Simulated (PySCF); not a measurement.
# C₃H₉Ga: NMR shifts at several levels of theory, part 2 of 2

PySCF 2.14.0. Atoms count from 0.

## Step 9: Nuclear shieldings: KT3/pcSseg-2

Job settings and geometry (Å):

```
{"job": {"kind": "nmr", "xc": "KT3", "basis": "pcSseg-2", "pop": false}, "charge": 0, "multiplicity": 1}
C     -1.350168     0.280046    -1.014408
C     -0.849230    -0.335003     0.283432
C      0.605197    -0.790916     0.202174
Ga     1.923846     0.650327    -0.102505
H     -0.760288     1.173574    -1.286021
H     -2.402186     0.595928    -0.942834
H     -1.272410    -0.433742    -1.850879
H     -0.963364     0.400098     1.099181
H     -1.500198    -1.185792     0.554009
H      0.734231    -1.567318    -0.572756
H      0.916426    -1.275498     1.147927
H      3.352459     0.336078    -0.690746
H      1.572148     2.135314     0.301705
```

Level: GIAO KT3/pcSseg-2 NMR shielding, non-relativistic, gas phase.

The log of the run:

```text
coarse grid: 45208 points
cycle   1  E = -2054.1303286236  dE = -5.670e-01  |g| = 8.134e-01  |ddm| = 2.276e+00
cycle   2  E = -2053.9089794579  dE =  2.213e-01  |g| = 1.304e+00  |ddm| = 1.305e+00
cycle   3  E = -2054.2337043152  dE = -3.247e-01  |g| = 1.401e-01  |ddm| = 9.452e-01
cycle   4  E = -2054.2375495730  dE = -3.845e-03  |g| = 6.023e-02  |ddm| = 1.536e-01
cycle   5  E = -2054.2384665411  dE = -9.170e-04  |g| = 1.653e-02  |ddm| = 5.064e-02
cycle   6  E = -2054.2385270981  dE = -6.056e-05  |g| = 3.451e-03  |ddm| = 1.313e-02
cycle   7  E = -2054.2385294909  dE = -2.393e-06  |g| = 1.439e-03  |ddm| = 3.338e-03
final grid: 95264 points
cycle   8  E = -2054.2385236505  dE =  4.290e-07  |g| = 2.429e-03  |ddm| = 5.479e-03
cycle   9  E = -2054.2385217678  dE =  1.883e-06  |g| = 4.166e-03  |ddm| = 3.807e-03
cycle  10  E = -2054.2385246939  dE = -2.926e-06  |g| = 2.280e-04  |ddm| = 2.370e-03
cycle  11  E = -2054.2385247062  dE = -1.230e-08  |g| = 3.310e-05  |ddm| = 1.575e-04
cycle  12  E = -2054.2385247066  dE = -3.488e-10  |g| = 8.377e-06  |ddm| = 3.980e-05
converged SCF energy = -2054.2385247066

GIAO shielding tensors (ppm)
atom      isotropic    diamagn.    paramagn.     s11        s22        s33       span
  0 C      159.212     242.006     -82.795    142.126    153.032    182.477     40.351
  1 C      153.889     239.310     -85.421    146.856    150.681    164.129     17.273
  2 C      151.275     239.856     -88.581    124.393    155.505    173.928     49.535
  3 Ga    1105.526    2643.352   -1537.825    798.429   1114.830   1403.320    604.891
  4 H       30.625      31.263      -0.638     26.787     30.367     34.722      7.936
  5 H       30.025      27.957       2.069     25.990     27.125     36.961     10.971
  6 H       30.524      29.603       0.921     27.198     28.644     35.729      8.531
  7 H       29.403      30.625      -1.222     25.699     28.255     34.256      8.556
  8 H       29.298      28.736       0.561     24.254     28.176     35.463     11.209
  9 H       29.911      29.600       0.312     26.027     29.424     34.283      8.255
 10 H       30.521      28.659       1.862     25.865     29.153     36.546     10.681
 11 H       24.957      28.444      -3.487     19.516     21.610     33.746     14.230
 12 H       24.998      29.117      -4.119     19.993     22.263     32.737     12.744
```

Wall time 53 s (1 thread of Arm Neoverse V1, shared host); peak memory 1.2 GiB.

This run: δ C2 30.0, C1 27.4, C0 22.1, Ga3 613, H11 6.38, H7 2.00 ppm (means over like atoms).

## Step 10: NMR shieldings: B97-D/pcSseg-2

Same as in step 9 but for these lines:

```diff
@@ -1,2 +1,2 @@
-{"job": {"kind": "nmr", "xc": "KT3", "basis": "pcSseg-2", "pop": false}, "charge": 0, "multiplicity": 1}
+{"job": {"kind": "nmr", "xc": "B97-D", "basis": "pcSseg-2", "pop": false}, "charge": 0, "multiplicity": 1}
 C     -1.350168     0.280046    -1.014408
```

With the program's defaults for keys left out, this is: GIAO B97-D/pcSseg-2 NMR shielding, non-relativistic, gas phase.

The log of the run:

```text
coarse grid: 45208 points
cycle   1  E = -2045.3882619948  dE = -5.622e-01  |g| = 1.091e+00  |ddm| = 2.294e+00
cycle   2  E = -2045.0927963407  dE =  2.955e-01  |g| = 1.762e+00  |ddm| = 1.342e+00
cycle   3  E = -2045.5161001313  dE = -4.233e-01  |g| = 1.653e-01  |ddm| = 1.003e+00
cycle   4  E = -2045.5206498904  dE = -4.550e-03  |g| = 8.498e-02  |ddm| = 1.822e-01
cycle   5  E = -2045.5224280203  dE = -1.778e-03  |g| = 1.834e-02  |ddm| = 6.775e-02
cycle   6  E = -2045.5224975060  dE = -6.949e-05  |g| = 4.207e-03  |ddm| = 1.423e-02
cycle   7  E = -2045.5225012789  dE = -3.773e-06  |g| = 1.643e-03  |ddm| = 3.552e-03
final grid: 95264 points
cycle   8  E = -2045.5224964943  dE =  6.255e-07  |g| = 2.756e-03  |ddm| = 5.956e-03
cycle   9  E = -2045.5224937909  dE =  2.703e-06  |g| = 4.643e-03  |ddm| = 4.343e-03
cycle  10  E = -2045.5224980464  dE = -4.256e-06  |g| = 3.196e-04  |ddm| = 2.721e-03
cycle  11  E = -2045.5224980687  dE = -2.225e-08  |g| = 4.414e-05  |ddm| = 2.053e-04
cycle  12  E = -2045.5224980693  dE = -6.066e-10  |g| = 1.250e-05  |ddm| = 5.191e-05
converged SCF energy = -2045.5224980693

GIAO shielding tensors (ppm)
atom      isotropic    diamagn.    paramagn.     s11        s22        s33       span
  0 C      156.384     242.068     -85.684    138.969    150.340    179.842     40.873
  1 C      151.529     239.418     -87.889    144.327    148.635    161.626     17.299
  2 C      146.277     240.349     -94.073    117.633    151.822    169.375     51.743
  3 Ga    1006.389    2641.132   -1634.743    653.048   1012.061   1354.059    701.011
  4 H       30.622      30.907      -0.284     26.850     30.388     34.629      7.779
  5 H       30.052      28.427       1.625     26.095     27.179     36.880     10.785
  6 H       30.521      29.572       0.949     27.256     28.681     35.626      8.371
  7 H       29.412      30.597      -1.185     25.786     28.299     34.151      8.365
  8 H       29.368      29.204       0.164     24.427     28.282     35.394     10.968
  9 H       29.856      29.665       0.191     26.061     29.517     33.990      7.929
 10 H       30.518      28.897       1.622     25.956     29.248     36.351     10.395
 11 H       24.614      28.195      -3.581     19.125     21.393     33.325     14.200
 12 H       24.660      28.742      -4.082     19.613     22.056     32.312     12.698
```

Wall time 53 s (1 thread of Arm Neoverse V1, shared host); peak memory 1.2 GiB.

In short: δ C2 32.7, C1 27.5, C0 22.6, Ga3 674, H11 6.76, H7 2.01 ppm (means over like atoms).

## Step 11: NMR shieldings: B3LYP/pcSseg-2

Same as in step 10 but for these lines:

```diff
@@ -1,2 +1,2 @@
-{"job": {"kind": "nmr", "xc": "B97-D", "basis": "pcSseg-2", "pop": false}, "charge": 0, "multiplicity": 1}
+{"job": {"kind": "nmr", "xc": "B3LYP", "basis": "pcSseg-2", "pop": false}, "charge": 0, "multiplicity": 1}
 C     -1.350168     0.280046    -1.014408
```

With the program's defaults for keys left out, this is: GIAO B3LYP/pcSseg-2 NMR shielding, non-relativistic, gas phase.

The log of the run:

```text
coarse grid: 45208 points
cycle   1  E = -2044.5953187953  dE = -5.108e-01  |g| = 1.247e+00  |ddm| = 2.262e+00
cycle   2  E = -2044.4378690209  dE =  1.574e-01  |g| = 1.764e+00  |ddm| = 1.032e+00
cycle   3  E = -2044.7195787783  dE = -2.817e-01  |g| = 1.048e-01  |ddm| = 6.675e-01
cycle   4  E = -2044.7206357872  dE = -1.057e-03  |g| = 3.681e-02  |ddm| = 7.052e-02
cycle   5  E = -2044.7209644061  dE = -3.286e-04  |g| = 7.402e-03  |ddm| = 2.707e-02
cycle   6  E = -2044.7209762573  dE = -1.185e-05  |g| = 1.991e-03  |ddm| = 5.796e-03
cycle   7  E = -2044.7209771658  dE = -9.085e-07  |g| = 6.777e-04  |ddm| = 1.753e-03
final grid: 95264 points
cycle   8  E = -2044.7209388224  dE = -2.354e-08  |g| = 9.708e-04  |ddm| = 3.887e-03
cycle   9  E = -2044.7209385855  dE =  2.369e-07  |g| = 1.439e-03  |ddm| = 1.514e-03
cycle  10  E = -2044.7209390301  dE = -4.446e-07  |g| = 6.109e-05  |ddm| = 8.826e-04
cycle  11  E = -2044.7209390308  dE = -7.890e-10  |g| = 1.295e-05  |ddm| = 4.012e-05
converged SCF energy = -2044.7209390308

GIAO shielding tensors (ppm)
atom      isotropic    diamagn.    paramagn.     s11        s22        s33       span
  0 C      156.996     239.162     -82.166    139.668    150.894    180.425     40.757
  1 C      152.804     236.487     -83.684    146.178    149.800    162.434     16.255
  2 C      147.598     238.339     -90.741    118.306    153.142    171.346     53.039
  3 Ga    1028.125    2638.051   -1609.927    683.576   1028.730   1372.068    688.492
  4 H       30.643      30.462       0.181     26.744     30.407     34.778      8.034
  5 H       30.070      28.699       1.371     26.025     27.139     37.047     11.021
  6 H       30.541      29.479       1.061     27.143     28.668     35.810      8.667
  7 H       29.495      30.300      -0.806     25.767     28.286     34.430      8.663
  8 H       29.432      29.270       0.163     24.392     28.298     35.607     11.215
  9 H       29.971      29.614       0.357     26.070     29.527     34.317      8.248
 10 H       30.660      28.980       1.680     26.006     29.309     36.665     10.659
 11 H       24.802      28.060      -3.258     19.352     21.406     33.647     14.295
 12 H       24.828      28.434      -3.606     19.826     22.040     32.618     12.793
```

It took 40 s on 1 thread of Arm Neoverse V1, shared host; peak memory 1.2 GiB.

In short: δ C2 31.6, C1 26.4, C0 22.2, Ga3 666, H11 6.57, H7 1.93 ppm (means over like atoms).

## Step 12: Side by side: NMR shifts

Shifts (ppm) of some atoms, chosen among heavy atoms and hydrogens apart, means over like atoms, with basis size and wall time:

```csv
run,C1,C0,C2,H11,H7,H9,Ga3,functions,time
HF/pcSseg-2,21.6,20.6,18.5,5.49,1.63,0.54,475,297,25 s
LDA/pcSseg-2,25.8,22.0,38.2,7.46,2.08,1.41,822,297,48 s
PBE/pcSseg-2,26.9,22.4,33.9,6.93,2.02,1.25,707,297,55 s
BLYP/pcSseg-2,28.4,23.0,36.0,6.93,2.03,1.25,718,297,56 s
BP86/pcSseg-2,26.8,22.6,34.1,7.00,2.01,1.27,713,297,55 s
OPBE/pcSseg-2,25.6,21.3,27.3,6.40,1.95,1.08,601,297,53 s
KT2/pcSseg-2,27.1,22.5,33.6,6.91,2.06,1.30,693,297,53 s
KT3/pcSseg-2,27.4,22.1,30.0,6.38,2.00,1.14,613,297,53 s
B97-D/pcSseg-2,27.5,22.6,32.7,6.76,2.01,1.21,674,297,53 s
B3LYP/pcSseg-2,26.4,22.2,31.6,6.57,1.93,1.07,666,297,40 s
```

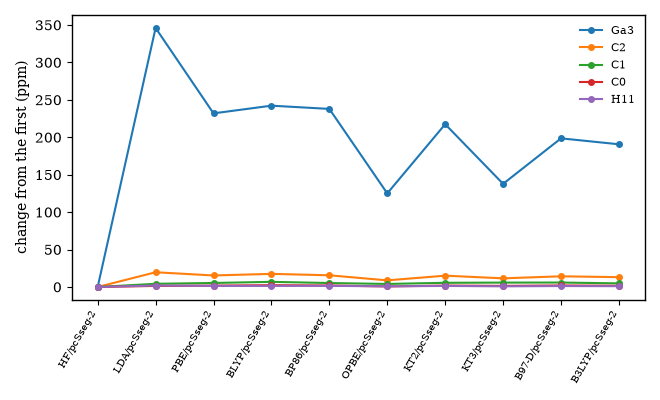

How five of the tabulated atoms move from run to run.

## Step 13: Outcome

This closing draws on all 2 parts.

| quantity | value |
| --- | --- |
| 13C shifts against TMS (HF/pcSseg-2) | 21.6, 20.6, 18.5 ppm |
| 1H shifts against TMS (HF/pcSseg-2, means over atoms taken as alike) | 5.49, 1.63, 0.91, 0.54 ppm |
| 71Ga shifts against GaH4- (HF/pcSseg-2) | 475 ppm |
| range of the shift of Ga3 | 475 to 822 ppm |

In words: Single values in the summary come from the first run of each kind that ended normally (HF/pcSseg-2), which need not be the best level. At HF/pcSseg-2: Shielding is most anisotropic at Ga3 (span 394 ppm, paramagnetic term -1283 ppm). In ppm, Ga3 moves most: its shift spreads over 346 ppm, from 475 (HF/pcSseg-2) to 822 (LDA/pcSseg-2). Spin-orbit coupling is left out, which matters for shieldings and couplings at and beside the heavy atoms.
